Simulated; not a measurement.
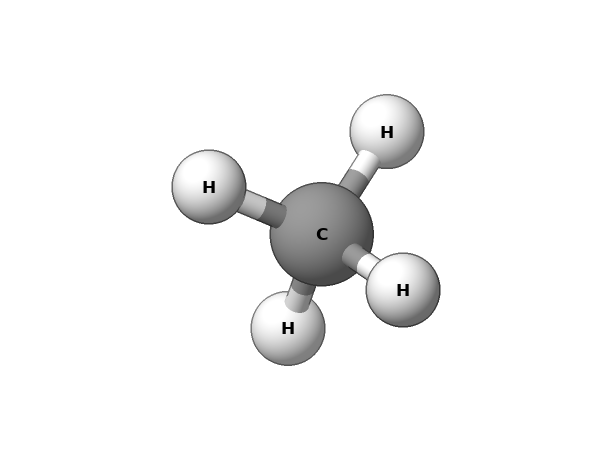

Ball-and-stick drawing of a structure.

What is the molecular formula?

CH₄, 5 atoms: 1 carbon and 4 hydrogen.

Count the bonded pairs by element.

4 C–H. Sticks follow a distance rule.

How many atoms are distinct by symmetry?

2: 1 C, 4 H.

Give the symmetry (Schoenflies symbol).

Td.

More results for the same structure follow; atom numbers are the same in all pictures, views and colours differ. The geometry was computed by an optimisation with PBE0-D4/def2-TZVP.

### Vibrations

Harmonic vibrations computed with RKS PBE0-D4/def2-TZVP at a stationary point of the same level.

How many vibrational modes are there, and where do they lie?

9 modes: 1326, 1326, 1326, 1551, 1551, 3047, 3168, 3168, 3168 cm⁻¹.

### Charges

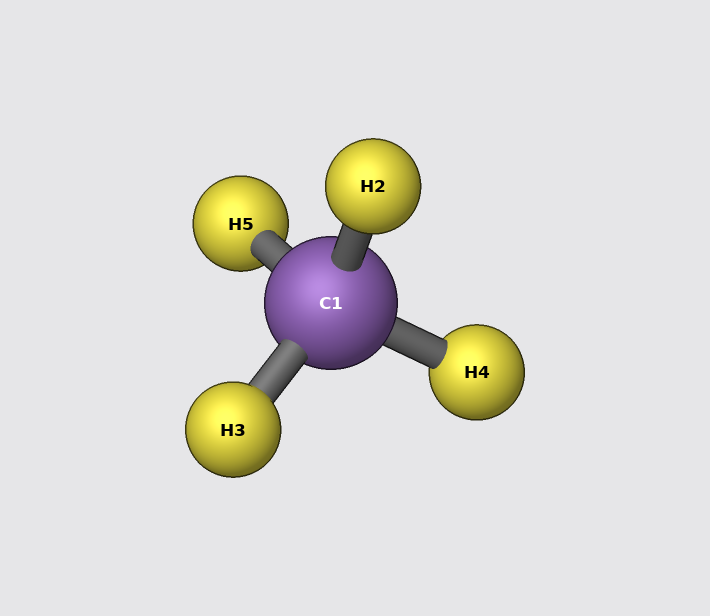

The questions are on Mulliken charges. Properties computed with RKS PBE0-D4/def2-TZVP.

List the Mulliken charges.

```json
{"atom": "C1", "value (e)": "−0.53"}
{"atom": "H2", "value (e)": "0.13"}
{"atom": "H3", "value (e)": "0.13"}
{"atom": "H4", "value (e)": "0.13"}
{"atom": "H5", "value (e)": "0.13"}
```

### Thermal motion

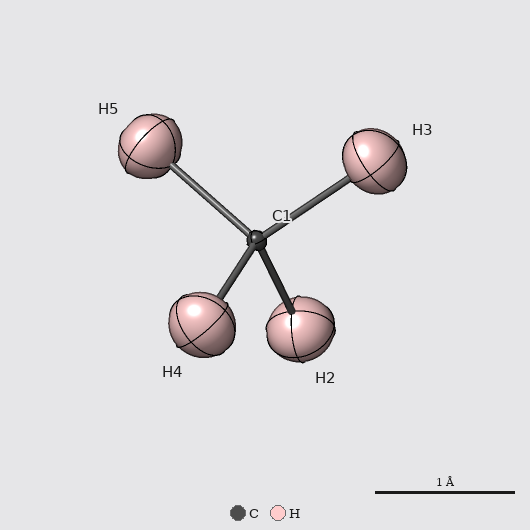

Displacement ellipsoids at the 50 % level, enlarged 2 times, from the internal vibrations of the free molecule (harmonic, no overall translation or rotation; no half-axis is drawn under 0.075 Å). Vibrations computed with RKS PBE0-D4/def2-TZVP. Temperature: 298 K.

List U_eq and the three principal root-mean-square amplitudes for each kind of atom.

```csv
atom,U_eq (Å²),rms amplitudes (Å)
C1,0.00021,"0.014, 0.014, 0.014"
"H2, H3, H4, H5",0.0061,"0.071, 0.082, 0.082"
```

Mulliken values depend strongly on the basis set and can even reverse the polarity of a bond.

Wall times with 5 atoms in the input: PBE0-D4/def2-TZVP relaxation, 3.1 s; PBE0-D4/def2-TZVP vibrational analysis, 18 s. They ran on 4 threads of Intel Xeon at 2.5 GHz. Launch command: `dft run in.yaml --threads 4 --pin off --events-out ev --progress --plain --max-ram 9574MiB`. This isn't a like-for-like benchmark. The hosts were shared, and the program was a development build.
